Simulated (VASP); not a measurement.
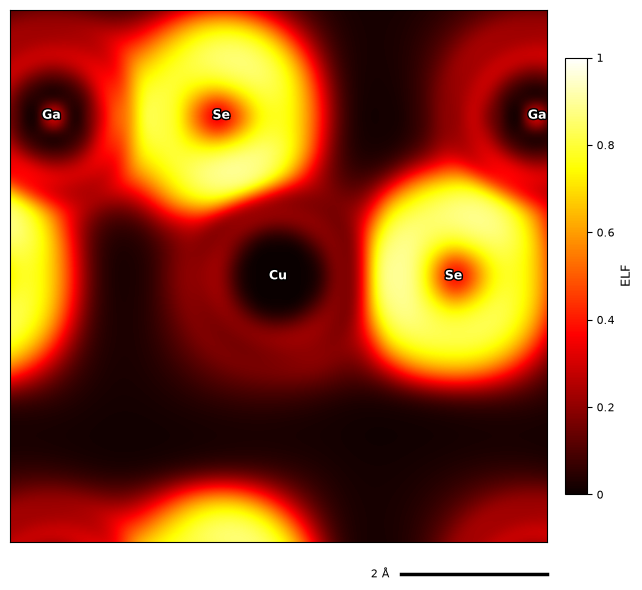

*GaCuSe2. ELF on the (110) plane of the conventional cell.*

Space group P3m1; a generated structure, not necessarily the stable one; changed on purpose from its base cell (epitaxial xy strain -4.0%); computed pressure about 7 GPa in this cell.

Computed with Kohn-Sham DFT of a periodic cell, PBE, VASP PAW PBE potentials, recommended in VASP 6.6.1.

The calculation's input:

```
SYSTEM = GaCuSe2
PREC = Accurate
ENCUT = 520
EDIFF = 1E-6
ISMEAR = -1
SIGMA = 0.02
LREAL = .FALSE.
LASPH = .TRUE.
NELM = 100
ALGO = Fast
ISIF = 2
LWAVE = .FALSE.
LCHARG = .TRUE.
GGA = PE
LELF = .TRUE.
LVHAR = .TRUE.
NBANDS = 26
```

Launched as:

```sh
cat potpaw_PBE.64/Cu/POTCAR potpaw_PBE.64/Ga_d/POTCAR potpaw_PBE.64/Se/POTCAR > POTCAR
mpirun -np 1 vasp_std > vasp.out
```

Below, planes, directions and counts refer to the conventional cell (a = 3.81 Å, b = 3.81 Å, c = 6.65 Å, α = 90.00°, β = 90.00°, γ = 120.00°).

Question: What does the map show?

Answer:
- The plane passes through Cu, Ga and Se nuclei.
- Ga–Se (2.32 Å): the ELF is about 0.70 at the midpoint.
- Cu–Se (2.33 Å): the ELF is about 0.55 at the midpoint.
- Cu–Se (2.40 Å): the ELF is about 0.45 at the midpoint.
- Ga–Se (2.48 Å): the ELF is about 0.70 at the midpoint.

Time and hardware: the PBE single point behind this (4 atoms in its input) took 77 s on one MPI rank of Intel Xeon 6975P-C (Granite Rapids). The host was shared with other jobs, which can slow a run.
